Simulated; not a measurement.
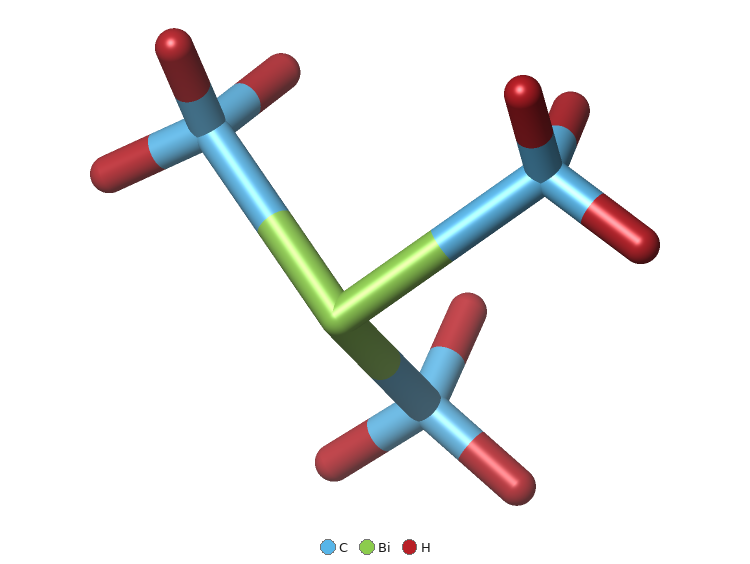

The structure as it stands in the input.

The calculation was set up as follows.

```yaml
crystal:
  periodic: [false, false, false]
  atoms:
    - {symbol: C, position_ang: [-1.117420, 1.499190, -0.251814]}
    - {symbol: Bi, position_ang: [0.654468, 0.344902, -1.030132]}
    - {symbol: C, position_ang: [1.590009, 0.163445, 1.011825]}
    - {symbol: C, position_ang: [-0.404199, -1.636761, -0.857032]}
    - {symbol: H, position_ang: [-0.808880, 2.515618, -0.006092]}
    - {symbol: H, position_ang: [-1.502589, 1.005465, 0.640152]}
    - {symbol: H, position_ang: [-1.892669, 1.533540, -1.017664]}
    - {symbol: H, position_ang: [0.829456, -0.147708, 1.727694]}
    - {symbol: H, position_ang: [2.002866, 1.127849, 1.308779]}
    - {symbol: H, position_ang: [2.390336, -0.576258, 0.979764]}
    - {symbol: H, position_ang: [0.319782, -2.445247, -0.961499]}
    - {symbol: H, position_ang: [-1.151805, -1.718793, -1.646381]}
    - {symbol: H, position_ang: [-0.888756, -1.699942, 0.117101]}
basis:
  gaussian: {orbitals: def2-SVP}
hamiltonian: {xc: {name: BLYP}, dispersion: d3bj}
md: {timestep: 1 fs, n_steps: 30, ensemble: nvt_langevin, temperature: 1000, initial_velocities: maxwell_boltzmann, friction: 0.01, seed: 538}
```

Command:

```sh
dft run in.yaml --threads 4 --pin off --events-out ev --progress --plain --max-ram 10444MiB
```

Result (its end):

```
mean field -9091.32498076 eV, -334.1000307216 hartree, gradient 1.3e-5 eV, S^2 0.000000; 1 other end points of the search recorded, 0 dependent functions left out
the calculation of the forces begins
reference -9091.32532724 eV, -334.1000434544 hartree; 25, 25 occupied and 88, 88 virtual orbitals, 1272 factors
md step    30: t =    30.00 fs  T =   330.0 K  F+E_penalty+E_count = -9091.90247349 eV  E_kin = 0.554580 eV  (29 SCF iters, 3 dispersion substeps)
Total energy: -9091.90281997 eV, -334.1212659209 hartree
Atom 0 at    -1.179500     1.713426    -0.441801 Å, force     0.093911     1.477015    -0.044440 eV/Å
Atom 1 at     0.641496     0.373158    -1.004648 Å, force     0.678540    -0.605552    -0.041968 eV/Å
Atom 2 at     1.762924    -0.067395     1.159911 Å, force     0.663359    -0.224709    -0.833870 eV/Å
Atom 3 at    -0.322610    -1.819663    -1.043266 Å, force     0.232843     0.851521     2.787645 eV/Å
Atom 4 at    -0.652411     2.793179    -0.225368 Å, force    -1.518196    -2.243964    -0.414527 eV/Å
Atom 5 at    -1.580347     1.227029     0.467581 Å, force    -0.073109     0.478697     0.205011 eV/Å
Atom 6 at    -2.035566     1.739448    -1.228304 Å, force     1.392396     0.154220     0.837325 eV/Å
Atom 7 at     1.105737    -0.884817     1.633596 Å, force     0.818085     1.468646     0.172240 eV/Å
Atom 8 at     2.210293     0.874839     1.665257 Å, force    -1.418832    -1.183532    -0.057483 eV/Å
Atom 9 at     2.714405    -0.566804     0.791425 Å, force    -0.758431     0.031299     0.030674 eV/Å
Atom 10 at     0.488167    -2.531889    -1.159813 Å, force     0.681476    -0.432504     0.452545 eV/Å
Atom 11 at    -0.905473    -1.956797    -1.882994 Å, force    -1.749132     0.056820    -2.648534 eV/Å
Atom 12 at    -1.019559    -2.039944    -0.167681 Å, force     0.957090     0.172043    -0.444619 eV/Å
Dipole moment:     0.009477     0.031922    -0.081039 e Å
```

The run converged.

Cost: the calculation behind this (13 atoms in its input) took 36 s of wall time on 4 threads of Arm Neoverse V2. The host was shared with other jobs. The program was a development build.
